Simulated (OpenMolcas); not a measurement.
**CCSD/ANO-L-MB (RICD fitting, electric field -0.005 a.u., field axis z) run of B2PH5 (SMILES BPB)**

Aim: the energy change on altering one bond length of B2PH5 at CCSD/ANO-L-MB (RICD fitting, electric field -0.005 a.u., field axis z), from 2 runs. 

The calculation is run with OpenMolcas 26.06.

2 further runs of the same task are left out: 1 that didn't finish, 1 set aside as unsound or not needed.

### 1 The molecule

The species is B2PH5 (8 atoms), meant as a singlet with charge 0. As SMILES, `BPB`. The coordinates come from a GFN2-xTB relaxation.

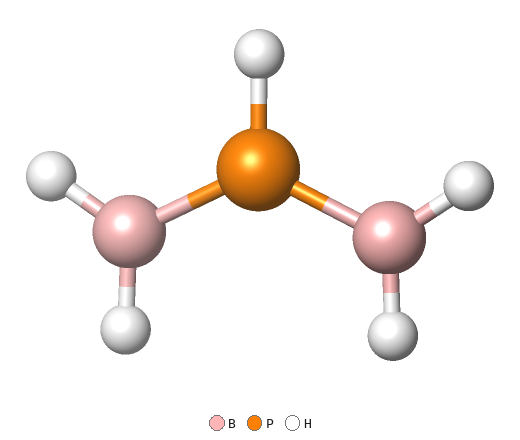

Viewed from a chosen angle; boron pink, phosphorus orange, hydrogen white.

### 2 The energy at CCSD/ANO-L-MB (RICD fitting, electric field -0.005 a.u., field axis z)

run.inp

```
&gateway
basisset
B.ANO-L-MB....
B1 -1.222880 0.755110 -0.773190 angstrom
B3 1.289880 -0.938350 0.346080 angstrom
End of Basis
basisset
P.ANO-L-MB....
P2 -0.053230 0.244130 0.489240 angstrom
End of Basis
basisset
H.ANO-L-MB....
H4 -2.093210 1.493130 -0.523530 angstrom
H5 -1.084030 0.331020 -1.855290 angstrom
H6 -0.275110 0.748970 1.749410 angstrom
H7 1.940270 -1.226150 1.273170 angstrom
H8 1.498310 -1.407840 -0.705890 angstrom
End of Basis
ricd
acd
&seward
&ffpt
dipole
Z 0.005
&scf
prorbitals = 1
&chcc
frozen = 7
```

Launch:

```
$ export MOLCAS_MEM=1860
$ pymolcas run.inp > run.log
```

Log:

```text
--- Start Module: gateway ---
[...]
--- Stop Module: gateway /rc=_RC_ALL_IS_WELL_ ---
[...]
      Basis functions           24
[...]
--- Start Module: scf ---
[...]
       Convergence after   9 Iterations
[...]
::    Total SCF energy                               -392.6782350758
[...]
      Total spin, S                                     0.0000000000
[...]
      Total electronic charge=   30.000000
      Total            charge=   -0.000000
[...]
      Dipole Moment (debye):
      Origin of the operator (angstrom)=   -0.0159    0.0945    0.1790
                   X= -3.3373E-01               Y=  5.5496E-01               Z=  8.0805E-01           Total=  1.0355E+00
      Quadrupole Moment (debye*angstrom):
[...]
--- Stop Module: scf /rc=_RC_ALL_IS_WELL_ ---
--- Start Module: chcc ---
[...]
--- Stop Module: chcc /rc=_RC_ALL_IS_WELL_ ---
[...]
```

It took 2.6 s on 1 thread of Intel Xeon Platinum 8375C at 2.90GHz (Ice Lake), shared host.

### 3 The distorted shape, same level

run.inp

```
&GATEWAY
  BasisSet
  B.ANO-L-MB....
  B1 -1.894449 1.346362 -0.701609 angstrom
  B3 1.289880 -0.938350 0.346080 angstrom
  End of Basis
  BasisSet
  P.ANO-L-MB....
  P2 -0.724799 0.835382 0.560821 angstrom
  End of Basis
  BasisSet
  H.ANO-L-MB....
  H4 -2.764779 2.084382 -0.451949 angstrom
  H5 -1.755599 0.922272 -1.783709 angstrom
  H6 -0.946679 1.340222 1.820991 angstrom
  H7 1.940270 -1.226150 1.273170 angstrom
  H8 1.498310 -1.407840 -0.705890 angstrom
  End of Basis
  RICD
  aCD

&SEWARD

&FFPT
  Dipole
  Z 0.005

&SCF
  PrOrbitals=1

&CHCC
  Frozen=7
```

Launch:

```
$ export MOLCAS_MEM=1860
$ pymolcas run.inp > run.log
```

Log:

```text
--- Start Module: gateway ---
[...]
--- Stop Module: gateway /rc=_RC_ALL_IS_WELL_ ---
[...]
      Basis functions           24
[...]
--- Start Module: scf ---
[...]
       Convergence after  11 Iterations
[...]
::    Total SCF energy                               -392.6179066459
[...]
      Total spin, S                                     0.0000000000
[...]
      Total electronic charge=   30.000000
      Total            charge=   -0.000000
[...]
      Dipole Moment (debye):
      Origin of the operator (angstrom)=   -0.5368    0.5530    0.2345
                   X=  2.6165E+00               Y= -1.7298E+00               Z=  1.3554E+00           Total=  3.4169E+00
      Quadrupole Moment (debye*angstrom):
[...]
--- Stop Module: scf /rc=_RC_ALL_IS_WELL_ ---
--- Start Module: chcc ---
[...]
--- Stop Module: chcc /rc=_RC_ALL_IS_WELL_ ---
[...]
```

It took 2.6 s on 1 thread of Intel Xeon Platinum 8375C at 2.90GHz (Ice Lake), shared host.

### 4 Results

Level: CCSD/ANO-L-MB (RICD fitting, electric field -0.005 a.u., field axis z), 7 core orbitals frozen.

| quantity | value |
| --- | --- |
| first shape: total energy | -392.78654 Eh |
| first shape: dipole moment (mean-field density) | 1.04 D |
| first shape: HOMO–LUMO gap (Hartree–Fock orbitals) | 10.68 eV |
| first shape: correlation energy (7 core orbitals frozen) | -108.3 mEh |
| distorted shape: total energy | -392.74430 Eh |
| distorted shape: dipole moment (mean-field density) | 3.42 D |
| distorted shape: HOMO–LUMO gap (Hartree–Fock orbitals) | 8.95 eV |
| distorted shape: correlation energy (7 core orbitals frozen) | -126.4 mEh |
| energy change with the P2–B3 bond stretched from 1.795 to 2.693 Å | 1.149 eV |

In words: With the P2–B3 bond stretched from 1.795 to 2.693 Å the energy rises by 1.15 eV (111 kJ/mol). The first shape isn't relaxed at this level, so the change isn't measured from a minimum. A restricted reference can't describe the breaking bond well at this length. The minimal basis adds a large error of its own. Mulliken charges (distorted shape) of the mean-field density run from -0.27 on B1 to +0.08 on B3; they depend strongly on the basis.
